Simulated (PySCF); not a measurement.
C₃H₈GeSi: NMR shielding calculation

The run: NMR shielding calculation of C₃H₈GeSi. Method and program: GIAO KT3/pcSseg-1 NMR shielding, non-relativistic, gas phase (PySCF 2.14.0).

The geometry comes from this level: GFN2-xTB. It belongs to a series of runs on one base structure; here: KT3/pcSseg-1; level_shift 0.1; conv 1e-07. Figures and captions count atoms from 1; the log counts them from 0 in places.

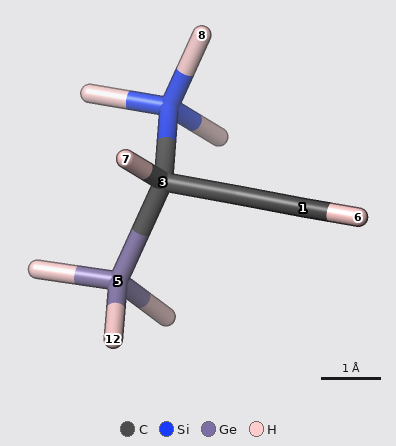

Figure 1. The input geometry (stick view, seen at a tilt; atoms are numbered from 1 in the order of the input). Sticks mark near contacts.

Input
```
{"job": {"kind": "nmr", "xc": "KT3", "basis": "pcSseg-1", "pop": false, "scf": {"level_shift": 0.1, "conv": 1e-07}}, "charge": 0, "multiplicity": 1}
C     -1.481818    -2.113376    -0.412224
C     -0.852879    -1.198684     0.040454
C     -0.088605    -0.092841     0.551048
Si     1.767789    -0.318810     0.146783
Ge    -0.793448     1.605682    -0.191572
H     -2.031717    -2.924970    -0.785024
H     -0.208490    -0.056913     1.638739
H      2.215170    -1.578148     0.745482
H      1.945866    -0.352581    -1.305200
H      2.494885     0.813587     0.729193
H     -0.670229     1.650273    -1.681522
H     -2.246245     1.780749     0.140290
H     -0.054666     2.786519     0.365826
```

The first line tells a small driver script what to run in PySCF; the rest is the geometry in Å.

Hardware: 1 CPU thread, shared host.

Launched with:
```bash
OMP_NUM_THREADS=1 python <driver script> task.json out
```

The program's output
```
final grid: 101568 points
cycle   1  E = -2497.5081154132  dE = -3.717e-01  |g| = 6.282e-01  |ddm| = 3.460e+00
cycle   2  E = -2497.5041970747  dE =  3.918e-03  |g| = 6.123e-01  |ddm| = 1.020e+00
cycle   3  E = -2497.5636370257  dE = -5.944e-02  |g| = 6.821e-02  |ddm| = 4.846e-01
cycle   4  E = -2497.5639599966  dE = -3.230e-04  |g| = 4.134e-02  |ddm| = 1.274e-01
cycle   5  E = -2497.5643849740  dE = -4.250e-04  |g| = 9.016e-03  |ddm| = 3.793e-02
cycle   6  E = -2497.5644023147  dE = -1.734e-05  |g| = 4.912e-03  |ddm| = 1.153e-02
cycle   7  E = -2497.5644079042  dE = -5.589e-06  |g| = 8.091e-04  |ddm| = 3.158e-03
cycle   8  E = -2497.5644080952  dE = -1.910e-07  |g| = 1.521e-04  |ddm| = 9.662e-04
cycle   9  E = -2497.5644080992  dE = -3.982e-09  |g| = 8.938e-05  |ddm| = 1.970e-04
level shift removed, Fock matrix diagonalised once more
converged SCF energy = -2497.5644080992

GIAO shielding tensors (ppm)
atom      isotropic    diamagn.    paramagn.     s11        s22        s33       span
  0 C      122.783     255.221    -132.438     53.571     61.509    253.268    199.697
  1 C      107.526     257.342    -149.817      9.487     18.753    294.337    284.850
  2 C      187.192     252.477     -65.284    173.403    179.326    208.848     35.446
  3 Si     426.587     880.785    -454.198    391.777    411.664    476.321     84.544
  4 Ge    1530.677    2759.043   -1228.365   1436.582   1478.141   1677.309    240.727
  5 H       30.315      35.853      -5.538     24.844     25.032     41.071     16.227
  6 H       29.956      29.744       0.212     25.322     27.696     36.851     11.528
  7 H       27.596      28.421      -0.825     24.069     25.550     33.170      9.101
  8 H       27.888      29.104      -1.217     24.633     26.742     32.288      7.655
  9 H       27.797      29.166      -1.369     23.970     26.171     33.251      9.280
 10 H       28.211      29.409      -1.197     22.084     23.798     38.752     16.668
 11 H       27.936      28.821      -0.885     21.487     23.056     39.266     17.779
 12 H       28.050      29.483      -1.433     21.229     23.307     39.613     18.385
```

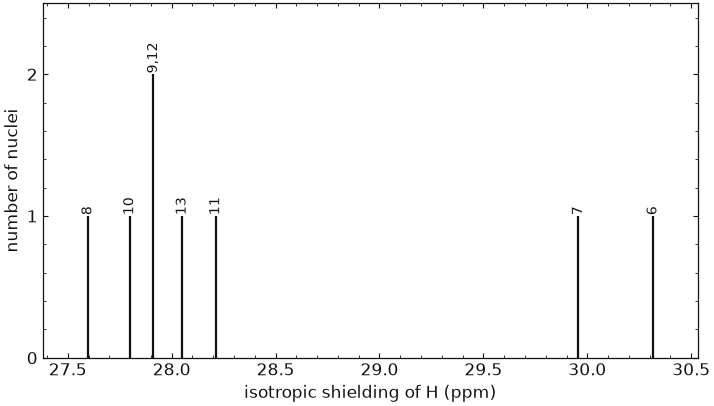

Figure 2. Isotropic shieldings of the hydrogen nuclei in this fixed geometry, labelled by atom number; shielding grows to the right, so chemical shift grows to the left. The least shielded is H8 (27.6 ppm), the most shielded H6 (30.3 ppm).

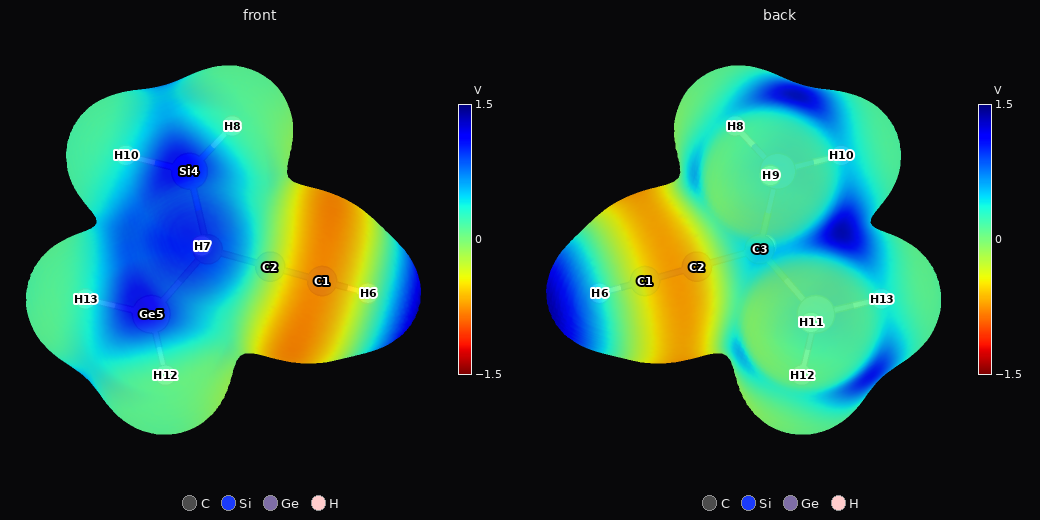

Figure 3. The electrostatic potential painted on the density surface at 0.002 e/bohr³, seen face on and from behind; the colour scale runs from red (negative) to blue (positive). A positive charge is drawn to the negative regions and a negative charge to the positive ones. Its dipole moment is 0.51 D.

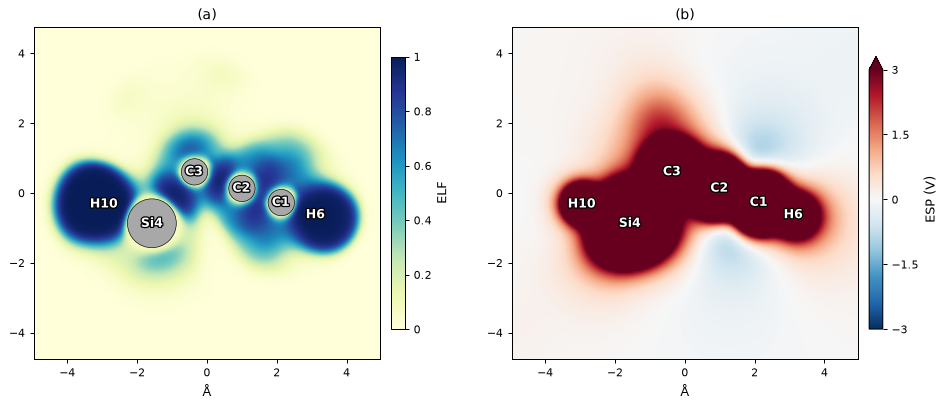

Figure 4. (a) electron localisation function; (b) molecular electrostatic potential on the plane of atoms C3, Si4 and H10. Grey discs, where drawn, cover atomic cores. The section cuts through C, Si and H sites. C–C (1.20 Å): the ELF peaks at about 0.85 between the atoms; a double or triple bond. C–Si (1.91 Å): the ELF peaks at about 0.95 between the atoms, as expected for localised, shared-pair bonding. C–H (1.05 Å): the ELF climbs to about 1 towards the hydrogen, as it does in any bond to H; a covalent bond by its length. Si–H (1.47 Å): the ELF climbs to about 1 towards the hydrogen.

Results in brief

| quantity | value |
| --- | --- |
| outcome | converged |
| total energy | −2497.564408 hartree |
| HOMO | −6.20 eV |
| LUMO | −0.51 eV |
| dipole moment | 0.51 D |
| isotropic shielding, C | 107.5 to 187.2 ppm |
| isotropic shielding, Si | 426.6 ppm |
| isotropic shielding, Ge | 1530.7 ppm |
| isotropic shielding, H | 27.6 to 30.3 ppm |
| wall time | 29 s |
| peak memory | 0.66 GiB |

Notes

Settings chosen away from the usual ones: KT3/pcSseg-1; level_shift 0.1; conv 1e-07. Spin–orbit coupling is left out, which matters for the heavy atoms.

Hardware used: one thread of Arm Neoverse V1. The machine was shared with other jobs.
